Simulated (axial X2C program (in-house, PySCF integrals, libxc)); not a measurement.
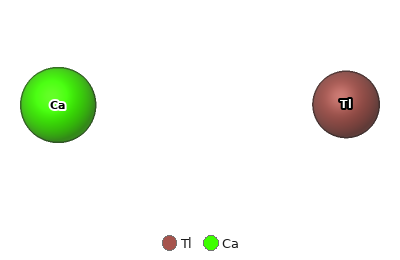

Fig. 1: The molecule at the reference distance of 3.329 Å.

# Run report: TlCa, relativistic diatomic calculation

System: TlCa, single determinant with Ω = 1/2.
Method: HF, two-component X2C with atomic mean-field Coulomb and Gaunt terms, Tl dyall-cv3z, Ca dyall-cv3z (cores contracted) (axial X2C program (in-house, PySCF integrals, libxc)).

### Input
```
{"zs": [81, 20], "q": 0, "bas": ["dyall-cv3z", "dyall-cv3z"], "levels": ["PBE0", "HF", "M06"], "cc": true, "r0": 3.15, "thr": -1.0, "nmax": 90, "npts": 10, "nst": 2, "ntry": 6}
```

The line is the task of a batch: nuclear charges, charge, bases, the levels to run, a first guess of the distance and further settings. This report covers HF with spin-orbit coupling. The log is that of the reference distance 3.329 Å.

Hardware: 1 thread of Intel Xeon (Emerald Rapids), 16 GiB of memory available, shared host.

The run was one of a batch that the task file lists, launched with:
```bash
python <driver script> task.json out
```

### The program's output
```
two-component X2C + atomic mean field  HF
basis functions 267  fitting functions 1210  grid points 5805
iter        total energy     max residual
   1     -20927.899242436     6.51e-01
   2     -20927.940939350     1.04e-02
   3     -20927.943149065     8.79e-03
   4     -20927.943976240     1.62e-03
   5     -20927.944617941     1.44e-03
   6     -20927.945228087     1.11e-03
   7     -20927.945752283     7.67e-04
   8     -20927.946011934     4.53e-04
   9     -20927.946179943     3.98e-04
  10     -20927.946313057     2.85e-04
  11     -20927.946362989     1.80e-04
  12     -20927.946385724     1.04e-04
  13     -20927.946392026     6.69e-05
  14     -20927.946393399     4.92e-05
  15     -20927.946394465     3.53e-05
  16     -20927.946395264     2.21e-05
  17     -20927.946395786     2.02e-05
  18     -20927.946396091     1.23e-05
  19     -20927.946396174     6.49e-06
  20     -20927.946396194     3.07e-06
  21     -20927.946396198     1.16e-06
  22     -20927.946396198     6.26e-07
converged
one-electron -29154.46628395  Coulomb 8404.74047403  exact exchange -416.27242001  xc functional 0.00000000  nuclear repulsion 257.51489387  atomic mean-field constant -19.46306013
```

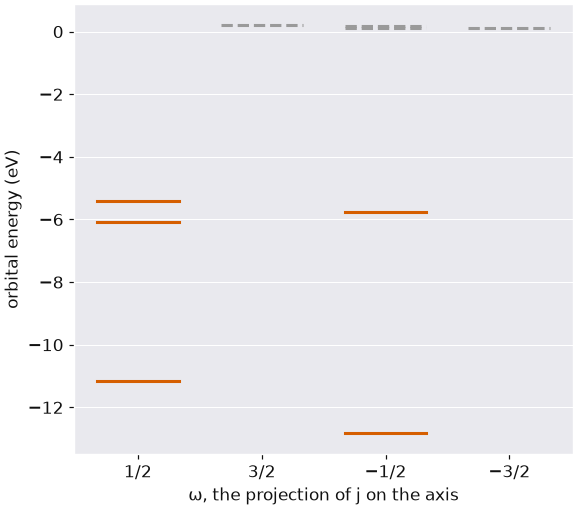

Fig. 2: Orbital energies near the frontier at 3.33 Å, filled (solid) and empty (dashed). The highest filled spinor (1/2; 46 % Tl p, 27 % Ca s) lies at −5.41 eV, the lowest empty one (−3/2; 59 % Ca p, 38 % Tl p) at 0.12 eV.

### Outcome

| quantity | value |
| --- | --- |
| outcome | not converged in a step after the SCF shown |
| wall time | 9.3 s |
| peak memory | 1 GiB |

### Diagnosis

The SCF whose log is shown converged, but a later step did not. The run therefore gave no full result. Hartree–Fock lacks correlation, so it usually binds too weakly.
